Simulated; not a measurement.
Ga3H: single-point calculation

Ga3H (P6₃/mmc, 8 atoms in the cell), computed with DFT PBE, scalar-relativistic, plane waves, PAW, no spin polarisation.

The structure was made by swapping elements on the sites of another compound; it need not be a known phase. It belongs to a series of runs on one base structure; here: Ni3Sn (D0_19) type (P6_3/mmc, No. 194). Figures and captions count atoms from 1; the log counts them from 0 in places.

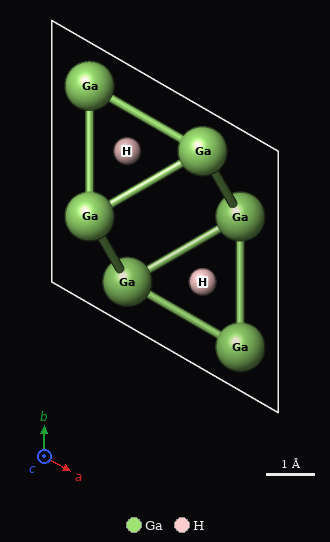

The structure as given in the input (ball-and-stick view of the cell of the calculation, along the c axis).

## Input
```yaml
crystal:
  lattice:
    - [5.5568503415, 0.0, 0.0]
    - [-2.7784251707, 4.8123735608, 0.0]
    - [0.0, 0.0, 4.4602297784]
  atoms:
    - { symbol: Ga, position: [0.833, 0.666, 0.25] }
    - { symbol: Ga, position: [0.167, 0.833, 0.75] }
    - { symbol: Ga, position: [0.334, 0.167, 0.25] }
    - { symbol: Ga, position: [0.167, 0.334, 0.75] }
    - { symbol: Ga, position: [0.833, 0.167, 0.25] }
    - { symbol: Ga, position: [0.666, 0.833, 0.75] }
    - { symbol: H, position: [0.3333333333, 0.6666666667, 0.25] }
    - { symbol: H, position: [0.6666666667, 0.3333333333, 0.75] }
basis:
  ecutwfc: 420
kpoints:
  mp_grid: { grid: [6, 6, 4] }
hamiltonian:
  xc: pbe
scf:
  occupations: { method: gaussian, width: 0.1 }
  lower_state_search: "off"
output:
  forces: true
  stress: true
  eigenvalues: true
```

Machine: 1 thread of AMD EPYC (Zen 3), 192 GiB of memory available, shared host.

Run as:
```bash
dft run input.yaml --threads 1 --pin off --max-ram 2560MiB --backend cpu --events-out ev --progress --plain --runs-dir out
```

## The program's output
```
Engine: dft, x86_64-unknown-linux-gnu
Pseudopotentials: kind: paw
Pseudopotential: Ga, paw, valence charge 13, recommended cutoff 420 eV (normal), Ga.paw
Pseudopotential: H, paw, valence charge 1, recommended cutoff 420 eV (normal), H.paw
Functional definition: PBE
  parameter kappa = 0.804
  parameter beta = 0.06672455060314922
  exchange = pbe_x(kappa = kappa, mu = beta*pi^2/3)
  correlation = pbe_c(beta = beta)
Crystal: 8 atoms, lattice volume = 119.274 Å³
Basis set: ecut = 420 eV, 2331 PW (Γ), exchange–correlation on 80×80×60 points (8 copies of the dense FFT grid, shifted against one another)
Bands: 48, of which v1, the nominal top of the filled ones, is band 40 counted from 1 (39 counted from 0)
Symmetry: 24 space group operations
Space group: P63/mmc (ITA 194), of the structure as read, at distance tolerance 4.9e-5 Å
k-points: 21 of 144
Non-local potential: Ga, projectors of the file, l = 0: 2, l = 1: 2, l = 2: 3, l = 3: 1
Non-local potential: H, projectors of the file, l = 0: 2, l = 1: 1
PAW form: soft (Blöchl's): semilocal exchange-correlation on the pseudo side does not see the compensation charge
PAW one-centre angular grid: Ga, 590 points (default); XC on 64 Gauss nodes
PAW one-centre angular grid: H, 110 points (default); XC on 64 Gauss nodes
Initial density: superposition of atomic densities (neutral atoms: chi_scale 0, normalization atom), corrected by the library's trained network
Initial wavefunctions: pseudopotential atomic-orbital guess
Functional: x = pbe(κ = 0.804, μ = 0.2195149727645171), c = pbe(β = 0.06672455060314922)
SCF iter   1: F=—  HF=-22726.570778 eV  |F-HF|=—  |Δ(HF+E_count)|=         —  Δρ=1.90e-3  dr2=4.34e-3  ethr=1.77e-3  ⟨swp⟩=7.1  Hψ=3640  notcnv=0
preconditioner: auto → Kerker (q_TF=auto, 2.553 Å⁻¹)  [metal: Δε(μ)=0.032 eV  Ē_g=15.195 eV  σ=0.100 eV  W_gap=0.18  n_scr=26 (ndim 8)  ℏωp=30.4 eV  f_vac=0.000  D(μ)=3.56/eV (n_scr^D=26)]
SCF iter   2: F=—  HF=-22726.567164 eV  |F-HF|=—  |Δ(HF+E_count)|=   3.61e-3  Δρ=1.82e-3  dr2=2.22e-3  ethr=5.43e-6  ⟨swp⟩=2.0  Hψ=1815  notcnv=0
SCF iter   3: F=—  HF=-22726.566935 eV  |F-HF|=—  |Δ(HF+E_count)|=   2.29e-4  Δρ=7.74e-4  dr2=7.44e-4  ethr=2.78e-6  ⟨swp⟩=2.0  Hψ=1593  notcnv=0
SCF iter   4: F=—  HF=-22726.566869 eV  |F-HF|=—  |Δ(HF+E_count)|=   6.61e-5  Δρ=4.42e-4  dr2=1.00e-4  ethr=9.30e-7  ⟨swp⟩=2.0  Hψ=1174  notcnv=0
SCF iter   5: F=—  HF=-22726.566820 eV  |F-HF|=—  |Δ(HF+E_count)|=   4.92e-5  Δρ=1.11e-4  dr2=1.04e-5  ethr=1.25e-7  ⟨swp⟩=2.0  Hψ=1643  notcnv=0
SCF iter   6: F=—  HF=-22726.566823 eV  |F-HF|=—  |Δ(HF+E_count)|=   3.07e-6  Δρ=2.99e-5  dr2=5.89e-7  ethr=1.31e-8  ⟨swp⟩=2.0  Hψ=1152  notcnv=0
SCF iter   7: F=-22726.566823 eV  HF=-22726.566823 eV  |F-HF|=4.41e-9  |Δ(HF+E_count)|=   3.71e-7  Δρ=2.37e-6  dr2=8.39e-9  ethr=1.25e-10  ⟨swp⟩=7.9  Hψ=4399  notcnv=0
SCF 1 converged in 7 iterations: F = -22726.566823 eV  dr2 = 8.39e-9
  greatest PAW one-centre occupation: 0.995 electrons in one spin orbital (limit 2), on the Ga atom at site 3 (counted from 0), in its partial waves of l = 2
```

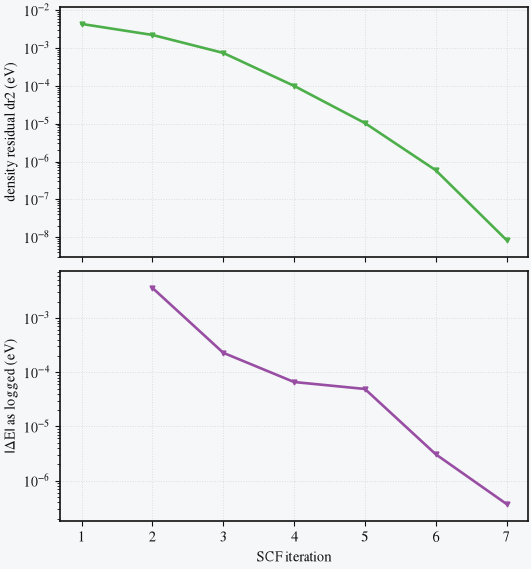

Convergence of the self-consistent field: density residual dr2 and size of the energy change against the SCF iteration. The residual falls at every step.

```
SCF converged after 7 iterations
Free energy (F): -22726.566823 eV
Harris-Foulkes:  -22726.566823 eV  (|F-HF|=4.41e-9)
Internal energy: -22726.549346 eV  (E = F + TS)
E sigma→0 (E₀):  -22726.558085 eV
Entropy (-TS):   -0.017477 eV (-2.185 meV/atom)
Fermi energy:    9.159705 eV
--- Per-component energies (eV) ---
  E_band       = -248.200293
  E_kinetic    = 714.718975
  E_local      = -11283.173277  (includes V_loc(G=0)·N_el)
  E_nonlocal   = 2535.421495
  E_hartree    = 5295.162950
  E_xc         = -434.648245
  E_vxc        = -372.693459  (∫ρ·V_xc dr)
  E_paw        = -11912.886877  (= ΣΔE_a)
  E_vpaw       = -2432.794163  (= ΣTr[D̂ρ^β])
  E_aug_tail   = -0.002551  (compensation charges beyond the density's cutoff)
  E_ewald      = -7641.141818
  E_smearing   = -0.017477  (= −TS)
  E_closure    = 0.000000  (closes the sum)
  Σ components = -22726.566823   (vs F -22726.566823, Δ=0.00e0)
--- Forces (eV/Å), atoms counted from 1 ---
  atom   1  Ga    -0.00000000    -0.79328016     0.00000000
  atom   2  Ga     0.68700077    -0.39664008     0.00000000
  atom   3  Ga     0.68700077     0.39664008     0.00000000
  atom   4  Ga     0.00000000     0.79328016     0.00000000
  atom   5  Ga    -0.68700077     0.39664008     0.00000000
  atom   6  Ga    -0.68700077    -0.39664008     0.00000000
  atom   7  H     -0.00000000     0.00000000     0.00000000
  atom   8  H      0.00000000    -0.00000000     0.00000000
  max |Σ_I F_I| component: 3.33e-16 eV/Å
--- Stress (GPa, compression-positive) ---
        3.721279      -0.000000       0.000000
       -0.000000       3.721279       0.000000
        0.000000       0.000000       2.669921
  P = ⅓ Tr σ = 3.3708 GPa (33.708 kbar)
--- Band table (eV; the first three rows and the last of 21) ---
  k-point 0: bands = ["-6.0226", "-5.9858", "-5.9803", "-5.9803", "-5.9262", "-5.8644", "-5.8644", "-5.8560", "-5.8560", "-5.8445", "-5.8378", "-5.7749", "-5.7749", "-5.6937", "-5.6648", "-5.6648", "-5.6546", "-5.6207", "-5.6207", "-5.5977", "-5.5977", "-5.5589", "-5.5589", "-5.5352", "-5.5352", "-5.4813", "-5.4813", "-5.4723", "-5.4440", "-5.4398", "-2.1848", "3.8513", "3.8513", "4.3858", "4.5121", "5.4286", "5.4286", "5.9285", "5.9944", "10.1987", "10.2153", "11.0256", "11.0256", "11.9910", "11.9910", "12.2506", "12.2506", "14.1085"]
  k-point 1: bands = ["-6.0066", "-5.9885", "-5.9592", "-5.9592", "-5.9339", "-5.8889", "-5.8889", "-5.8694", "-5.8694", "-5.8103", "-5.8103", "-5.8030", "-5.7901", "-5.7712", "-5.6301", "-5.6301", "-5.6214", "-5.6214", "-5.6146", "-5.5811", "-5.5811", "-5.5733", "-5.5733", "-5.5465", "-5.5465", "-5.5175", "-5.4553", "-5.4468", "-5.4468", "-5.4428", "-1.7003", "2.1748", "4.3095", "4.3095", "4.8727", "5.5455", "5.9112", "5.9112", "8.1523", "8.1523", "8.4587", "8.7974", "9.8220", "9.8220", "10.1498", "15.7065", "15.7065", "16.2705"]
  k-point 2: bands = ["-5.9751", "-5.9751", "-5.9202", "-5.9202", "-5.9158", "-5.9158", "-5.9158", "-5.9158", "-5.8675", "-5.8675", "-5.8675", "-5.8675", "-5.6625", "-5.6625", "-5.6555", "-5.6555", "-5.6366", "-5.6366", "-5.6366", "-5.6366", "-5.5707", "-5.5707", "-5.5707", "-5.5707", "-5.4693", "-5.4693", "-5.4693", "-5.4693", "-5.4500", "-5.4500", "-0.2369", "-0.2369", "5.6847", "5.6847", "5.6847", "5.6847", "6.1176", "6.1176", "7.0713", "7.0713", "7.4837", "7.4837", "7.4837", "7.4837", "14.7719", "14.7719", "18.0342", "18.0342"]
  k-point 20: bands = ["-5.9183", "-5.9183", "-5.8765", "-5.8765", "-5.8500", "-5.8500", "-5.8469", "-5.8469", "-5.7952", "-5.7952", "-5.7419", "-5.7419", "-5.6953", "-5.6953", "-5.6950", "-5.6950", "-5.6921", "-5.6921", "-5.6430", "-5.6430", "-5.6310", "-5.6310", "-5.6041", "-5.6041", "-5.5902", "-5.5902", "-5.5314", "-5.5314", "-5.4848", "-5.4848", "1.2222", "1.2222", "2.1201", "2.1201", "2.9023", "2.9023", "7.9087", "7.9087", "8.5528", "8.5528", "9.8598", "9.8598", "12.9799", "12.9799", "14.7202", "14.7202", "15.1354", "15.1354"]
```

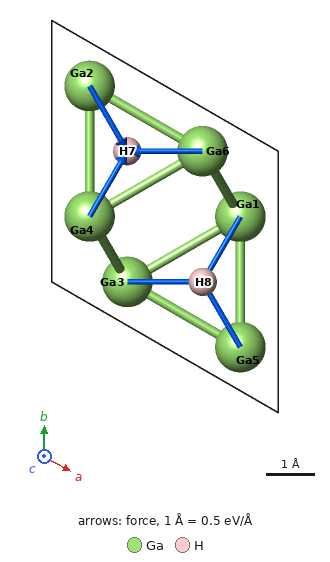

Forces on the atoms as blue arrows (ball-and-stick view of the cell of the calculation, along the c axis; atoms are numbered from 1 in the order of the input). The largest act on all 6 Ga atoms (0.79 eV/Å). The geometry is not a stationary point of this energy.

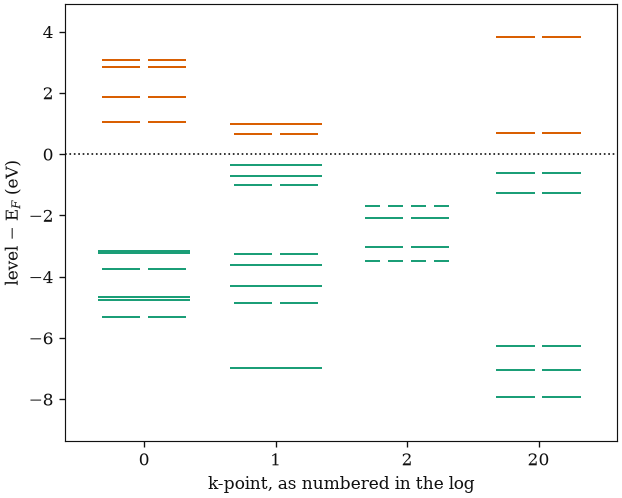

Kohn–Sham levels near the Fermi level (dotted) at the few k-points that the log prints; levels within 0.02 eV of each other stand side by side. The system is metallic on the full mesh.

## Key numbers

```json
{"quantity": "outcome", "value": "converged"}
{"quantity": "space group (tolerance 0.01 Å)", "value": "P6₃/mmc (194)"}
{"quantity": "electrons treated", "value": "80"}
{"quantity": "free energy", "value": "−22726.5668 eV"}
{"quantity": "Fermi energy", "value": "9.160 eV"}
{"quantity": "gap on the k-point mesh", "value": "none (metallic)"}
{"quantity": "pressure", "value": "3.37 GPa"}
{"quantity": "largest force (length of the vector)", "value": "0.793 eV/Å"}
{"quantity": "wall time", "value": "11 s"}
{"quantity": "peak memory", "value": "0.45 GiB"}
```
